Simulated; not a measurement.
# Work function of Pb(211)

A slab of Pb(211) between vacuum on both sides (PBE-D3(BJ), 18 × 8 k-points in the plane). The curve is the electrostatic potential energy of an electron, averaged over planes parallel to the surface; zero is the Fermi level.

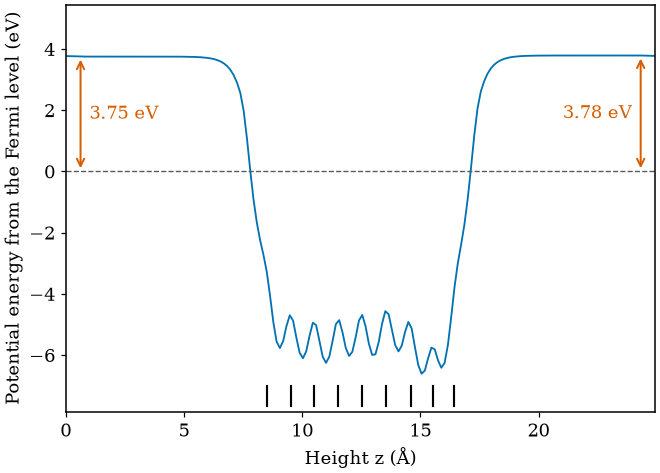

Away from the slab the potential is flat, and its height above the Fermi level is the work function: 3.78 eV on the upper face and 3.75 eV on the lower one. The difference of 0.03 eV is the step that the slab's dipole makes between its two sides. The ticks at the foot mark the nine atomic layers, 7.9 Å from the first to the last. Near the lower face the layers keep the bulk's spacing, near the upper one they are relaxed. Near the atoms the curve depends on how their cores are smoothed; only its flat parts count here.

Unless a measurement is named, the values are calculated.

Measured cost: 94 s on 4 threads of Intel Xeon Platinum 8375C at 2.90GHz (Ice Lake), shared host (SCF and DOS, PBE-D3(BJ), Pb, 9 atoms, k-mesh 18×8×1, cutoff 420 eV).
